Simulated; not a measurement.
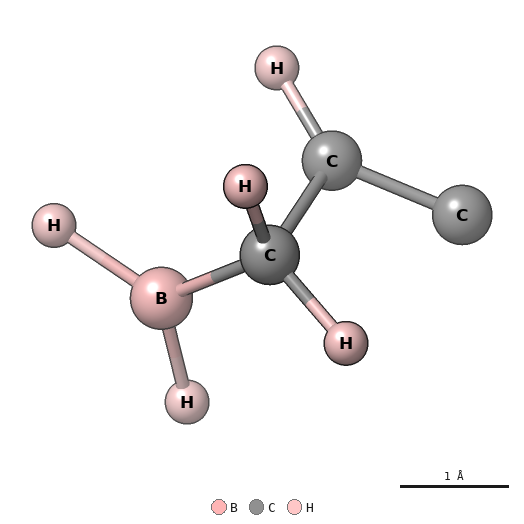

Depth is shown by fading: the farther an atom, the more it takes the colour of the background. The geometry was computed by an optimisation with PBE-D4/def2-SVP. No frequency run is at hand to confirm it as a minimum. Masses are those of the most abundant isotopes; constants are for the rigid equilibrium geometry.

Q: What kind of rotor is it, and what are its rotational constants in cm⁻¹?

A: An asymmetric top (C1): A = 0.598, B = 0.240, C = 0.216 cm⁻¹. Ray's parameter κ is −0.87, close to the prolate limit.

Cost: the run behind this (9 atoms in its input) took 35 s (wall time) on 2 threads of Arm Neoverse V1. The host was shared, so the time is rough. The program was a development build.
